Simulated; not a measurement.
# Nudged elastic band, with input and output: Si5H10OF4 (part 2 of 2)

The same run, continued: Si5H10OF4; RKS PBE0-D4/def2-SVP.

Geometry of the input (Å):
```
Si -2.1765  1.9330  -1.6546
F  -1.7162  3.2438  -0.9344
F  -0.9783  1.2128  -2.3568
F  -2.9433  0.9659  -0.6967
F  -3.1809  2.3618  -2.7800
H  0.1271  2.0194  0.6842
O  -0.3615  1.2329  0.4324
Si 0.4553  -0.2289  0.5140
Si -1.0820  -1.9168  0.0023
Si 1.3117  -0.5960  2.6693
Si 2.2436  -0.3051  -1.0064
H  -0.3521  -3.2101  0.1153
H  -2.2204  -1.9197  0.9581
H  -1.5991  -1.7809  -1.3847
H  2.2241  0.5157  3.0605
H  0.2230  -0.6853  3.6797
H  2.0850  -1.8674  2.6754
H  3.1363  0.8706  -0.8011
H  1.7718  -0.3021  -2.4162
H  3.0325  -1.5435  -0.7604
```

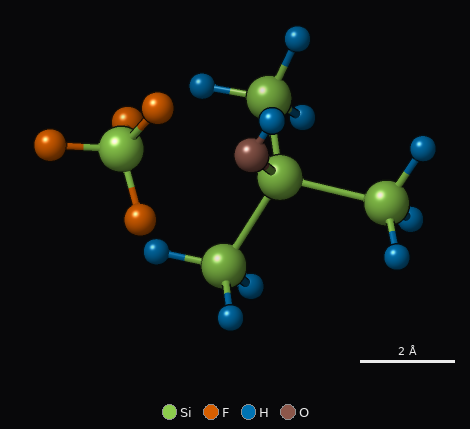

Figure 1. The input geometry (ball-and-stick view, seen at a tilt).

The last band as extended XYZ (Å, eV, eV/Å)
```
20
Properties=species:S:1:pos:R:3:forces:R:3 image=0 energy=-52421.63797
Si   -2.1765    1.9330   -1.6546    0.1394  -0.0322   0.1866
F    -1.7162    3.2438   -0.9344    0.3508   0.9214   0.5260
F    -0.9783    1.2128   -2.3568    0.9074  -0.5479  -0.4860
F    -2.9433    0.9659   -0.6967   -0.5505  -0.7432   0.7151
F    -3.1809    2.3618   -2.7800   -0.6983   0.2898  -0.7885
H     0.1271    2.0194    0.6842    0.0822   0.1678   0.0346
O    -0.3615    1.2329    0.4324   -0.4381   0.3805  -0.1585
Si    0.4553   -0.2289    0.5140    0.1962  -0.4441  -0.0177
Si   -1.0820   -1.9168    0.0023    0.0249   0.0809  -0.0001
Si    1.3117   -0.5960    2.6693   -0.0305   0.0234  -0.0667
Si    2.2436   -0.3051   -1.0064   -0.0735   0.0138   0.0401
H    -0.3521   -3.2101    0.1153    0.0670  -0.1222   0.0130
H    -2.2204   -1.9197    0.9581   -0.0955   0.0122   0.0959
H    -1.5991   -1.7809   -1.3847   -0.0305   0.0322  -0.1311
H     2.2241    0.5157    3.0605    0.0840   0.1053   0.0310
H     0.2230   -0.6853    3.6797   -0.1098  -0.0062   0.0902
H     2.0850   -1.8674    2.6754    0.0754  -0.1267  -0.0027
H     3.1363    0.8706   -0.8011    0.0807   0.1112   0.0228
H     1.7718   -0.3021   -2.4162   -0.0598   0.0058  -0.1297
H     3.0325   -1.5435   -0.7604    0.0782  -0.1217   0.0257
20
Properties=species:S:1:pos:R:3:forces:R:3 image=1 energy=-52421.86590
Si   -1.7810    1.7638   -1.2540    0.0105  -0.0100   0.0118
F    -1.4766    3.2235   -0.6343    0.0047  -0.0019   0.0067
F    -0.6504    1.0931   -2.1946    0.0096   0.0041   0.0011
F    -2.7138    0.7077   -0.4710    0.0034   0.0012   0.0041
F    -2.8260    2.2116   -2.3975    0.0090  -0.0032   0.0055
H     0.0055    2.0464    0.5599    0.0004  -0.0007   0.0003
O    -0.4541    1.2552    0.2491   -0.0061  -0.0034  -0.0052
Si    0.3799   -0.2747    0.3778   -0.0037   0.0030   0.0046
Si   -1.1964   -1.9540   -0.0461   -0.0009  -0.0046  -0.0028
Si    1.1918   -0.4237    2.5765   -0.0023   0.0001  -0.0010
Si    2.1593   -0.3073   -1.1542   -0.0008  -0.0006  -0.0079
H    -0.4376   -3.2322    0.1356   -0.0016  -0.0006  -0.0010
H    -2.3122   -1.8998    0.9400   -0.0014   0.0019  -0.0007
H    -1.6948   -1.8743   -1.4476   -0.0016  -0.0020  -0.0025
H     2.0751    0.7464    2.8769   -0.0046   0.0047  -0.0034
H     0.0689   -0.4537    3.5610   -0.0038   0.0049  -0.0021
H     1.9920   -1.6812    2.6872   -0.0015   0.0022  -0.0012
H     2.8791    1.0021   -1.0786   -0.0088   0.0049  -0.0070
H     1.6919   -0.5541   -2.5469   -0.0015  -0.0055  -0.0033
H     3.0995   -1.3951   -0.7392    0.0010   0.0054   0.0041
20
Properties=species:S:1:pos:R:3:forces:R:3 image=2 energy=-52421.84390
Si   -1.6274    1.8519   -1.3106    0.0025   0.0029   0.0098
F    -1.5426    3.1854   -0.3959    0.0195   0.0139  -0.0210
F    -0.3450    1.2899   -2.1280    0.0086   0.0220   0.0004
F    -2.6898    0.7113   -0.9051    0.0059  -0.0210   0.0066
F    -2.4013    2.5111   -2.5627   -0.0446  -0.0228  -0.0033
H    -0.4473    1.8309    0.9355    0.0134   0.0070  -0.0097
O    -0.5785    1.1382    0.2762   -0.0010   0.0110  -0.0018
Si    0.3408   -0.3459    0.3788    0.0032  -0.0028   0.0090
Si   -1.2034   -2.0851    0.0882   -0.0044  -0.0009  -0.0035
Si    1.2806   -0.3503    2.5306   -0.0004  -0.0092  -0.0013
Si    2.0281   -0.3168   -1.2568    0.0044   0.0048  -0.0017
H    -0.4639   -3.3548    0.3736    0.0001   0.0013  -0.0020
H    -2.3245   -1.9369    1.0616   -0.0017   0.0044  -0.0034
H    -1.7114   -2.1145   -1.3126    0.0008   0.0059  -0.0014
H     2.1971    0.8240    2.6727   -0.0016  -0.0015   0.0058
H     0.2128   -0.2573    3.5727   -0.0008  -0.0078   0.0019
H     2.0568   -1.6136    2.7060   -0.0016  -0.0018   0.0012
H     2.5581    1.0721   -1.3895    0.0049  -0.0025   0.0105
H     1.5331   -0.8300   -2.5650   -0.0048   0.0045   0.0000
H     3.1276   -1.2096   -0.7698   -0.0024  -0.0073   0.0038
20
Properties=species:S:1:pos:R:3:forces:R:3 image=3 energy=-52421.65798
Si   -1.5278    1.8750   -1.2457   -0.0110   0.0149  -0.0184
F    -1.8122    3.0173   -0.0970    0.0310   0.0360  -0.0366
F    -0.4790    0.9028   -2.0740    0.0297   0.0383   0.0340
F    -2.8473    0.9583   -1.1893    0.0050  -0.0253   0.0236
F    -1.6358    2.9315   -2.4624   -0.0746  -0.0200  -0.0550
H    -0.8615    1.5842    1.0360    0.0417  -0.0597  -0.0073
O    -0.5953    1.1081    0.2344   -0.0025   0.0194   0.0418
Si    0.3607   -0.3823    0.3414    0.0004  -0.0017   0.0102
Si   -1.1630   -2.1516    0.1462   -0.0076  -0.0006  -0.0064
Si    1.3166   -0.2368    2.4825   -0.0035  -0.0020  -0.0055
Si    1.9942   -0.3442   -1.3411    0.0046   0.0050  -0.0036
H    -0.4153   -3.4099    0.4551   -0.0016   0.0008  -0.0051
H    -2.2648   -1.9758    1.1389   -0.0022   0.0051  -0.0019
H    -1.7057   -2.2075   -1.2401   -0.0072   0.0037  -0.0036
H     2.2460    0.9330    2.5389    0.0002  -0.0094   0.0038
H     0.2439   -0.0525    3.5091    0.0031  -0.0056   0.0028
H     2.0681   -1.4973    2.7546   -0.0015  -0.0071   0.0049
H     2.4120    1.0651   -1.5910    0.0029   0.0017   0.0145
H     1.4973   -1.0049   -2.5788   -0.0021   0.0072  -0.0011
H     3.1691   -1.1125   -0.8176   -0.0048  -0.0008   0.0088
20
Properties=species:S:1:pos:R:3:forces:R:3 image=4 energy=-52421.13815
Si   -1.4369    1.7081   -1.2462    0.0442   0.0068  -0.0194
F    -1.9928    2.6787    0.2616   -0.0065   0.0117   0.0062
F    -0.7115    0.6626   -2.2762   -0.0005  -0.0031   0.0034
F    -2.9519    1.2378   -1.4697    0.0041   0.0124   0.0097
F    -0.9580    3.0789   -1.9190   -0.0241  -0.0035   0.0045
H    -1.2229    1.9105    0.6972    0.0051  -0.0201  -0.0084
O    -0.5768    1.0906    0.1301   -0.0188  -0.0109  -0.0005
Si    0.3733   -0.3672    0.3351    0.0010  -0.0008   0.0076
Si   -1.1225   -2.1691    0.1870   -0.0006  -0.0013  -0.0001
Si    1.3069   -0.1632    2.4755   -0.0049   0.0070   0.0015
Si    1.9943   -0.3988   -1.3639    0.0028   0.0042  -0.0076
H    -0.3720   -3.4237    0.5009    0.0034   0.0016  -0.0031
H    -2.2296   -1.9927    1.1752    0.0026   0.0008   0.0023
H    -1.6793   -2.2396   -1.1952   -0.0044   0.0017   0.0001
H     2.2319    1.0089    2.5316   -0.0010   0.0001  -0.0006
H     0.2205    0.0131    3.4872    0.0035   0.0007   0.0027
H     2.0656   -1.4162    2.7706   -0.0014  -0.0018  -0.0029
H     2.3771    1.0102   -1.6753   -0.0046  -0.0034  -0.0010
H     1.4941   -1.1049   -2.5754    0.0022  -0.0034  -0.0027
H     3.1908   -1.1239   -0.8312   -0.0020   0.0013   0.0082
20
Properties=species:S:1:pos:R:3:forces:R:3 image=5 energy=-52421.61003
Si   -1.3804    1.4369   -1.6657   -0.0292   0.0089  -0.0214
F    -1.2773    2.5059    1.7697    0.0582  -0.0235   0.1320
F    -0.7150    0.5818   -2.8392   -0.0065  -0.0113  -0.0432
F    -2.9420    1.1331   -1.6357    0.0121  -0.0083  -0.0360
F    -1.1693    2.9811   -1.9737   -0.0059  -0.0093   0.0234
H    -1.0995    1.9937    1.0083    0.0165   0.0316   0.0427
O    -0.6902    1.0249   -0.2556    0.0391  -0.0389  -0.0706
Si    0.3004   -0.3176    0.2425   -0.0260  -0.0008  -0.0086
Si   -1.1189   -2.1852    0.2085   -0.0103  -0.0250   0.0015
Si    1.1208    0.1332    2.3926   -0.0071   0.0174   0.0168
Si    2.0340   -0.5016   -1.3389    0.0108   0.0058  -0.0051
H    -0.3406   -3.4118    0.5588    0.0130   0.0041  -0.0035
H    -2.2382   -2.0050    1.1805   -0.0001   0.0073   0.0044
H    -1.6786   -2.3252   -1.1713    0.0015   0.0020  -0.0015
H     1.9821    1.3498    2.3953   -0.0218   0.0292  -0.0154
H     0.0209    0.2446    3.3895   -0.0275   0.0132  -0.0142
H     1.9649   -1.0608    2.7215   -0.0115   0.0207  -0.0214
H     2.4556    0.8838   -1.7111    0.0037  -0.0083  -0.0015
H     1.5842   -1.2384   -2.5550   -0.0041  -0.0087  -0.0015
H     3.1871   -1.2231   -0.7208   -0.0048  -0.0061   0.0230
20
Properties=species:S:1:pos:R:3:forces:R:3 image=6 energy=-52421.62468
Si   -1.5741    1.4440   -1.6002    0.1729  -0.0514   0.2746
F    -0.5617    2.7165    1.8046    0.0402  -0.1416  -0.0715
F    -0.6698    1.4672   -2.8821    0.6729  -0.0065  -0.8912
F    -2.7198    0.3991   -1.8393   -0.7969  -0.7753  -0.1473
F    -2.2088    2.8592   -1.3975   -0.4540   1.0209   0.1564
H    -0.7067    2.2578    1.0040    0.0052   0.0329   0.0456
O    -0.7155    1.0685   -0.2966    0.1196   0.2269   0.4817
Si    0.2377   -0.2703    0.1819    0.3107  -0.3837   0.2046
Si   -1.0873   -2.2052    0.1140    0.0163   0.0855  -0.0270
Si    1.0451    0.0637    2.3559   -0.0731   0.0861  -0.0604
Si    2.0323   -0.4885   -1.3129   -0.0869   0.0276   0.0219
H    -0.2477   -3.3283    0.6104    0.0835  -0.1043   0.0501
H    -2.2810   -2.0540    0.9867   -0.1076   0.0277   0.0816
H    -1.5244   -2.4979   -1.2764   -0.0353  -0.0232  -0.1326
H     1.9608    1.2272    2.4335    0.0822   0.1046  -0.0120
H    -0.0577    0.1748    3.3410   -0.1101   0.0032   0.0753
H     1.8164   -1.1831    2.6257    0.0692  -0.1140   0.0215
H     2.8220    0.7698   -1.3665    0.0625   0.1230   0.0017
H     1.5480   -0.8274   -2.6768   -0.0520  -0.0332  -0.1256
H     2.8921   -1.5931   -0.8092    0.0806  -0.1053   0.0525
```

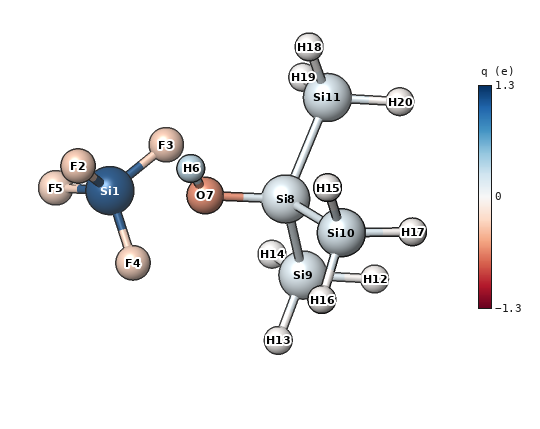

Figure 2. Mulliken charges, as the colour of each atom (ball-and-stick view, seen at a tilt; atoms are numbered from 1 in the order of the input; Mulliken charges depend strongly on the basis). By element: Si +0.16 to +1.19, F −0.35 to −0.31, H −0.05 to +0.33 and O −0.62 e.

Key numbers

| quantity | value |
| --- | --- |
| outcome | converged |
| highest image above the start | 0.500 eV |
| highest image above the end | 0.486 eV |
| dipole moment (one image of the band) | 4.19 D |
| wall time | 8.2 min (CPU time 13 min) |
| peak memory | 1.5 GiB |

Hardware used: one NVIDIA H100 GPU, with 4 threads of AMD EPYC 7R13. The host and GPU were shared with other jobs. The program was a development build.
